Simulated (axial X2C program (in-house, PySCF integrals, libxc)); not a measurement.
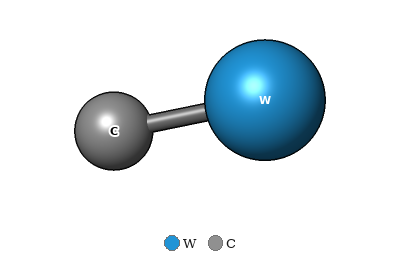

Figure 1. The molecule at the reference distance of 1.693 Å.

Relativistic diatomic calculation for WC

- system: WC. The reference is closed-shell WC; the roots are vertical excitation energies. The distance is the PBE0 minimum at charge 0.
- method: EOM-EE-CCSD, two-component X2C with atomic mean-field Coulomb and Gaunt terms, W dyall-acv3z, C dyall-av3z (cores contracted) (axial X2C program (in-house, PySCF integrals, libxc))

**The input**
```
{"zs": [74, 6], "q": 0, "bas": ["dyall-acv3z", "dyall-av3z"], "r0": 1.87, "eom": "ee", "thr": -2.0, "nmax": 88}
```

The line is the task of a batch: nuclear charges, charge, bases, a first guess of the distance and further settings. This report covers the levels named above. The log is that of the reference distance 1.693 Å.

Launched within a batch (the task file carries these settings):
```bash
python <driver script> task.json out
```

**The program's output**
```
two-component X2C + atomic mean field  HF
basis functions 252  fitting functions 1232  grid points 5073
iter        total energy     max residual
   1     -16174.771600935     9.99e-01
   2     -16174.814272839     1.67e-02
   3     -16174.815103969     2.07e-02
   4     -16174.816990848     2.60e-03
   5     -16174.817154905     2.58e-03
   6     -16174.817251194     1.20e-03
   7     -16174.817325890     4.77e-04
   8     -16174.817351367     3.72e-04
   9     -16174.817360753     8.82e-05
  10     -16174.817362092     5.18e-05
  11     -16174.817362362     3.67e-05
  12     -16174.817362550     2.57e-05
  13     -16174.817362788     1.98e-05
  14     -16174.817362977     1.10e-05
  15     -16174.817363022     6.50e-06
  16     -16174.817363039     2.78e-06
  17     -16174.817363042     1.08e-06
  18     -16174.817363043     3.49e-07
converged
one-electron -22457.21666544  Coulomb 6486.03215034  exact exchange -328.40445091  xc functional 0.00000000  nuclear repulsion 138.78008367  atomic mean-field constant -14.00848070
correlated 10  virtual 338  natural virtual 88  E(MP2) -0.382884773  MP2 remainder -0.049638959
iter   CCSD correlation   residual
   1     -0.283868721   3.06e-01
   2     -0.308214617   1.54e-01
   3     -0.314279364   6.26e-02
   4     -0.315660022   3.28e-02
   5     -0.316639094   2.03e-02
   6     -0.316606611   9.85e-03
   7     -0.316670209   4.80e-03
   8     -0.316728600   2.29e-03
   9     -0.316691904   1.38e-03
  10     -0.316721204   9.02e-04
  11     -0.316699447   5.82e-04
  12     -0.316707403   3.69e-04
  13     -0.316709363   2.33e-04
  14     -0.316708495   1.71e-04
  15     -0.316710440   1.28e-04
  16     -0.316710888   9.43e-05
  17     -0.316709935   5.52e-05
  18     -0.316710643   2.95e-05
  19     -0.316710079   1.60e-05
  20     -0.316710403   9.24e-06
  21     -0.316710373   5.99e-06
  22     -0.316710367   4.34e-06
(T) -0.02431150003745804  T1 0.0520  D1 0.0922  max T2 0.102
EOM-EE-CCSD roots
2*Omega      energy/Eh   energy/eV  one-particle weight
    0       0.03945722      1.0737      0.939
    0       0.04304553      1.1713      0.928
    0       0.07658798      2.0841      0.940
    0       0.07853794      2.1371      0.939
    0       0.10462364      2.8470      0.011
    2      -0.01722524     -0.4687      0.953
    2       0.01489246      0.4052      0.907
    2       0.05044779      1.3728      0.932
    2       0.07932059      2.1584      0.920
    4      -0.01250660     -0.3403      0.947
    4       0.00828116      0.2253      0.904
    4       0.02351574      0.6399      0.904
    6      -0.00245655     -0.0668      0.954
```

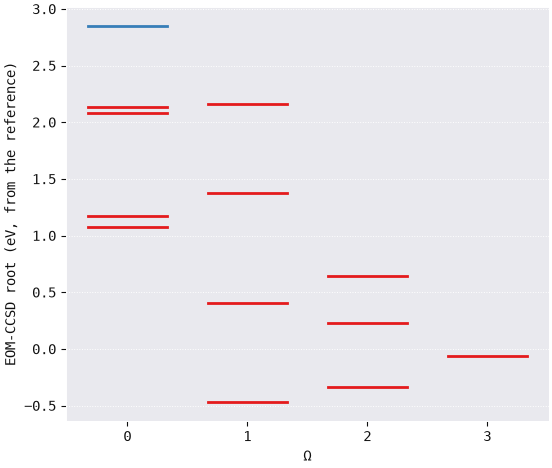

Figure 2. EOM-CCSD roots by Ω at 1.69 Å; roots whose one-particle weight is under 0.8 have the second colour. The lowest has Ω = 1 and lies at −0.469 eV, with one-particle weight 0.95. 1 of the 13 roots are less well described at this level.

**Results in brief**

- outcome: converged
- HF energy of the reference WC: −16174.81736 hartree
- MP2 energy of the reference WC: −16175.20025 hartree
- CCSD energy of the reference WC (with the MP2 share of the virtual spinors left out of the coupled-cluster step): −16175.18371 hartree
- CCSD(T) energy of the reference WC: −16175.20802 hartree
- T1 diagnostic (spinor form; for a closed shell √2 times the usual value): 0.052
- hardware: 1 thread of Arm Neoverse V2, 112 GiB of memory available, shared host
- wall time: 35 s
- peak memory: 0.75 GiB
